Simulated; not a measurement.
**ClH2NOSi (SMILES N=[Si](O)Cl): density, localisation and related maps**

The calculation's input:

```
basis:
  gaussian:
    orbitals: def2-TZVPD
crystal:
  periodic: [false, false, false]
  atoms:
    - symbol: Cl
      position_ang: [-1.636589, 0.603483, -1.257166]
    - symbol: N
      position_ang: [-0.533828, 0.983400, 1.654815]
    - symbol: O
      position_ang: [-3.279036, 1.850445, 0.812759]
    - symbol: Si
      position_ang: [-1.768267, 1.204823, 0.679776]
    - symbol: H
      position_ang: [-0.530182, 1.258678, 2.634181]
    - symbol: H
      position_ang: [-3.515244, 2.192369, 1.686072]
hamiltonian:
  xc: pbe0
output:
  forces: true
  orbitals: {seedname: orbitals}
```

Run with:

```sh
dft run input.yaml --threads 1 --pin off --max-ram 2610MiB --events-out events.jsonl --progress --plain --runs-dir runs
```

Geometry: B3LYP-D3(BJ)/def2-SVP.

Computed with isolated molecule in a Gaussian basis; Kohn-Sham density functional theory, functional PBE0.

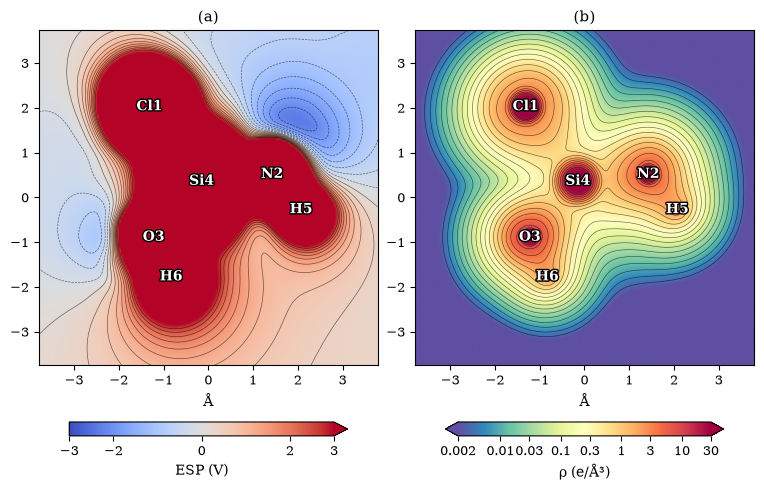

Figure 1. (a) molecular electrostatic potential; (b) electron density on the molecular plane.

Question: What do the fields say about this system?

Answer:
- The section cuts through Cl, N, O, Si and H sites.
- Si–N (1.59 Å): the density is about 1.4 e/Å³ at the midpoint.
- Si–O (1.65 Å): ρ is about 1.2 e/Å³ halfway.
- Si–Cl (2.03 Å): the density is about 0.95 e/Å³ at the midpoint.
- O–H (0.97 Å): ρ is about 3.7 e/Å³ halfway.
- N–H (1.02 Å): ρ is about 2.8 e/Å³ halfway.
- In this plane, outside the dense part of the molecule, the potential is most negative (−2.3 V) near N2.

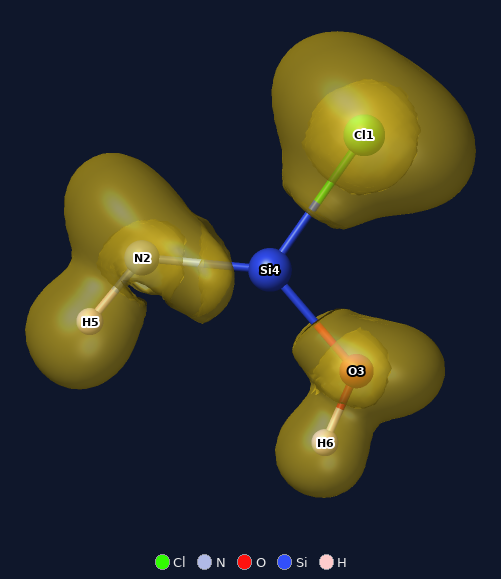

Figure 2. Isosurface of the electron localisation function at 0.75 (yellow), seen across its widest extent. Only the valence region is drawn (cores and ρ < 0.01 e/Å³ removed).

Question: Where are the electrons localised?

Answer: The surface consists of one region on Cl in which the atom's valence shell and bonds are merged, one joined region spread over several atoms (H, N, Si), in which their bonds and any lone pairs are merged and one joined region spread over several atoms (H, O), in which their bonds and any lone pairs are merged. Profiles from the grid: Si–N (1.59 Å): the ELF peaks at about 0.85 between the atoms, as expected for a polar covalent bond. Si–O (1.65 Å): the ELF peaks at about 0.85 between the atoms, as expected for a shared but strongly polarised pair.

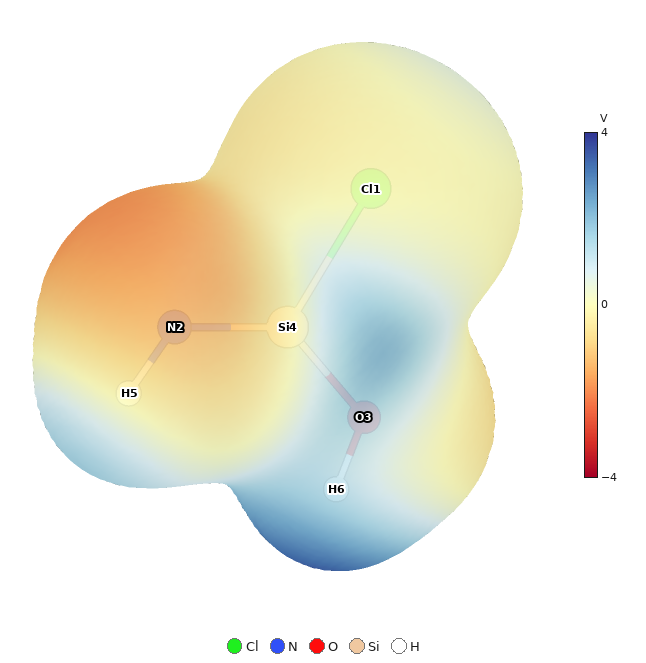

Figure 3. The electrostatic potential painted on the density surface at 0.002 e/bohr³, seen at a tilt; the colour scale runs from red (negative) to blue (positive).

Question: Where is the surface potential most negative and most positive?

Answer: The most negative region (about −1.9 V) lies over N2, the most positive (about +3.4 V) over H6. Cl1 shows a σ-hole: about +0.5 V at the tip opposite its bond, against about −0.1 V on its flanks. N2 is a likely acceptor of a hydrogen bond.

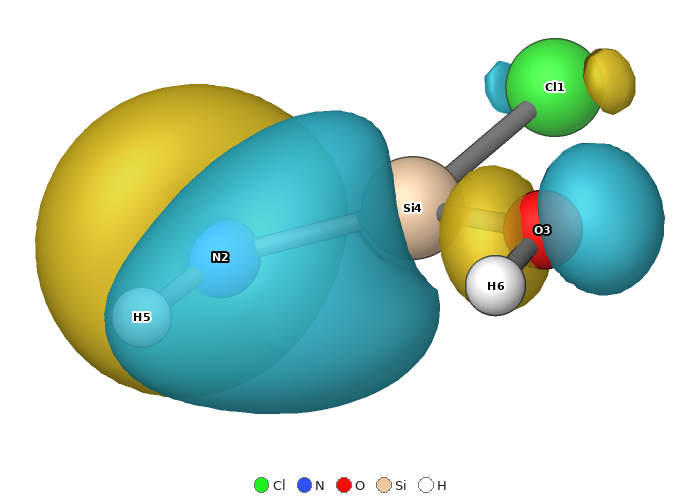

Figure 4. The HOMO−1 at ±0.1 Å⁻³ᐟ² (yellow and cyan are the two phases), seen at an oblique angle.

Question: Describe this orbital and give its energy.

Answer: By Hirshfeld shares it lies mainly on N2 (about 70 %), Si4 (about 15 %) and O3 (about 5 %); it is symmetric in the molecular plane (an in-plane orbital: σ, lone-pair or in-plane π type); largely a lone pair of N2. Its energy is −7.98 eV.

The run behind this (6 atoms in its input) took 15 s (wall time) on one thread of Intel Xeon at 2.5 GHz (Skylake/Cascade Lake). The host was shared, and the program was a development build.
